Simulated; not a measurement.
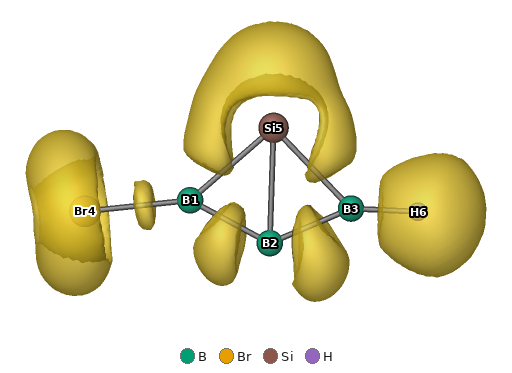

B3BrHSi (SMILES BrB1B2B[Si]12) (doublet). Isosurface of the ELF at 0.8 (yellow), seen across its widest extent. Core shells and regions of very low density are left out.

Geometry: B3LYP-D3(BJ)/def2-SVP.

The calculation used isolated molecule in a Gaussian basis; Kohn-Sham density functional theory, functional PBE0.

```xyz
6

B    -2.7269    0.3367    0.1047
B    -1.9568   -0.0184   -1.2617
B    -0.4628   -0.4645   -1.4606
Br   -4.3545    0.8774    0.8759
Si   -0.8595   -0.1607    0.4627
H     0.4807   -0.7979   -2.1074
```

Where are the electrons localised?

At this value the surface marks out two regions between bonded B–B atoms (shared pairs), one region between bonded B–Br atoms (shared pairs), one region around a hydrogen nucleus, one region on Si in which the atom's valence shell and bonds are merged and one ring or bowl of non-bonding electrons around Br.

Values along some short contacts:
B–B (1.57 Å): the ELF peaks at about 0.90 between the atoms (localised, covalent bonding). B–Br (1.88 Å): the ELF peaks at about 0.90 between the atoms (a shared but strongly polarised pair).

The run behind this (6 atoms in its input) needed 27 s on 2 threads of Arm Neoverse V1. Command: `dft run input.yaml --threads 2 --pin off --max-ram 4350MiB --events-out events.jsonl --progress --plain --runs-dir runs`. The host was shared with other jobs. The program was a development build.
